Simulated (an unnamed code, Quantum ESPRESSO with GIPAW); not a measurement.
# What ¹¹B NMR sees of each atom in Mg₄B₁₄O₂₅ glass

The model of borate glass has 43 atoms (Mg₄B₁₄O₂₅). It was melted and quenched by classical molecular dynamics and then relaxed with PBE. Each point is one B atom, with its shielding from a GIPAW calculation (PBE, Quantum ESPRESSO), turned into a shift against BF₃·OEt₂ by a line through measured crystals, and its coupling from the field gradient by the unnamed code. The number in square brackets counts the bonded anions.

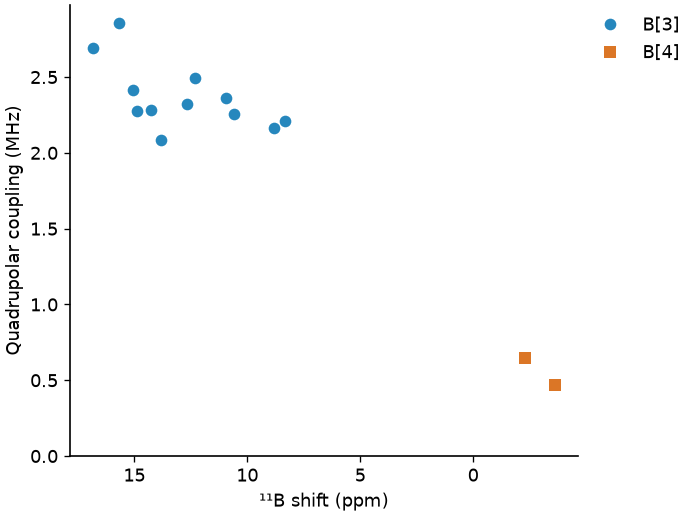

B[3] averages 12.8 ppm and B[4] −3.0 ppm. The two don't overlap on this axis. The coupling parts them too: 2.4 MHz on average for the first, 0.6 MHz for the second. Three bonds in a plane make a far less symmetric field than a tetrahedron. The cell is small and was cooled many orders of magnitude faster than a real melt, so the shares of the kinds of atom aren't those of the real glass; how the kinds differ is what it shows.

Wall times in the study that this comes from, which may hold more runs than are used here (PBE, Mg4B14O25, 43 atoms), on shared hosts:

| program | run | k-mesh | cutoff | hardware | wall time |
| --- | --- | --- | --- | --- | --- |
| unnamed code | cell relaxation | 2×2×2 | 420 eV | 4 threads of Arm Neoverse V2 | 4.2 min |
| unnamed code | SCF and fields at the nuclei | 2×2×2 | 420 eV | 4 threads of Arm Neoverse V2 | 20 s |

Each time is that of one step. Some steps read the files of earlier runs, which need not all be listed here.

[This study's Quantum ESPRESSO runs used a patched development version (8.0dev).]
